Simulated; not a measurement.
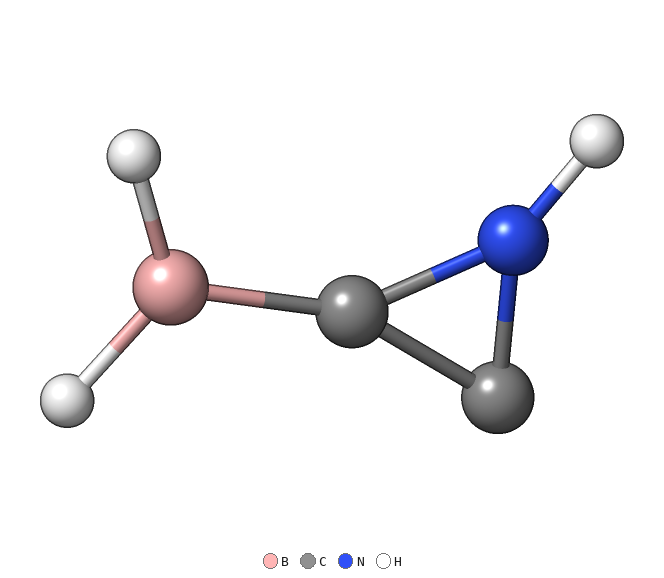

Ball-and-stick drawing of a structure. Every bond is drawn as one stick, whatever its order.

The species is neutral and a spin doublet. Computed geometry: PBE0-D4/def2-TZVP optimisation. No frequency run is at hand to confirm it as a minimum.

Give the formula.

Answer. C2H3BN, 7 atoms: 2 carbon, 3 hydrogen, 1 boron and 1 nitrogen.

How many atoms are distinct by symmetry?

Answer. 7: 1 B, 1 C, 1 C, 1 N, 1 H, 1 H, 1 H.

Give the symmetry (Schoenflies symbol).

Answer. Cs.

How many bonds of each kind are drawn?

Answer. 2 B–H, 2 C–N, 1 C–B, 1 C–C, 1 N–H. Sticks follow a distance rule.

The PBE0-D4/def2-TZVP run behind this (7 atoms in its input) needed 24 s of wall time on 2 threads of Arm Neoverse V2. The host was shared, and the program was a development build.
